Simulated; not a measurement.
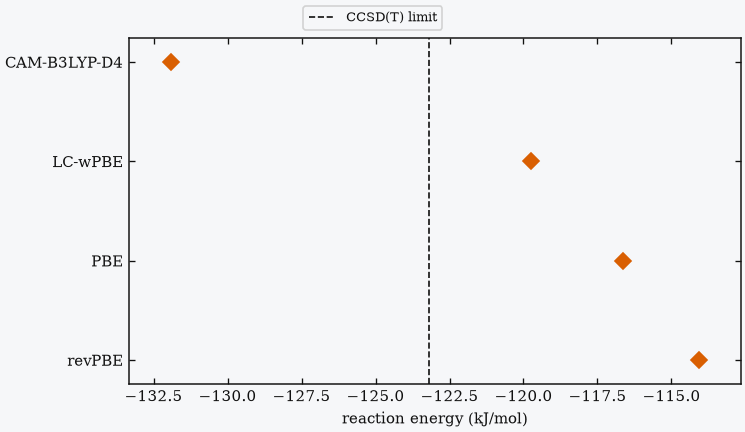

Electronic reaction energy of AlBN₂H₆ ([BH2][Al]([NH2])[NH2]) + BSiNH₄ (B1N[SiH2]1) → B₂SiNH₅ (BN1B[SiH2]1) + AlN₂H₅ ([NH2][AlH][NH2]) (SMILES in brackets) at several levels (functionals in def2-TZVPP unless a basis is named), isolated molecules at PBE0-D4 triple-zeta geometries, minima by their frequencies, no zero-point or thermal terms. The line is frozen-core CCSD(T) at the basis limit (MP2 extrapolated from triple and quadruple zeta, plus CCSD(T) less MP2 in a smaller set). No dispersion term is added to LC-wPBE, PBE and revPBE.

Question: Which level comes closest to the line (CCSD(T) limit), and which misses most?

Answer: Closest LC-wPBE (−119.8 kJ/mol), against −123.2 kJ/mol; farthest revPBE (−114.1 kJ/mol).

Question: What do zero-point energy and temperature add?

Answer: Zero-point change −4.5 kJ/mol; at 298.15 K and 1 bar the CCSD(T) limit plus thermal terms gives an enthalpy of reaction of −128.7 and a free energy of −125.4 kJ/mol (harmonic PBE0-D4 modes, ideal gas).
